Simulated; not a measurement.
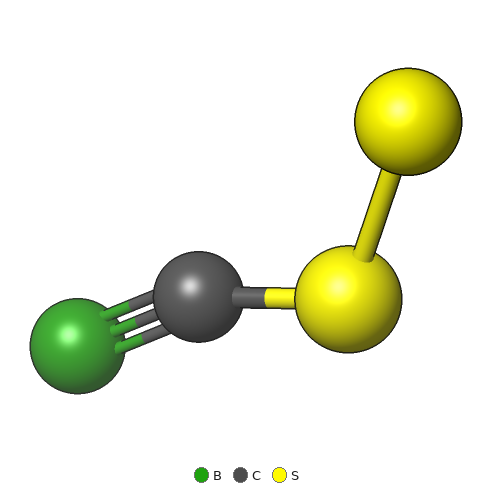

Charge −1, singlet. The geometry was computed by an optimisation with PBE0-D4/def2-TZVPD. No frequency run is at hand to confirm it as a minimum. Level of theory: RHF-CCSD(T), frozen core/def2-TZVPPD.

Question: Estimate the T1 diagnostic.

Answer: 0.036.

Cost: the CCSD(T)/def2-TZVPPD run behind this (4 atoms in its input) took 28 s (wall time) on 2 threads of Arm Neoverse V2. The host was shared, and the program was a development build.
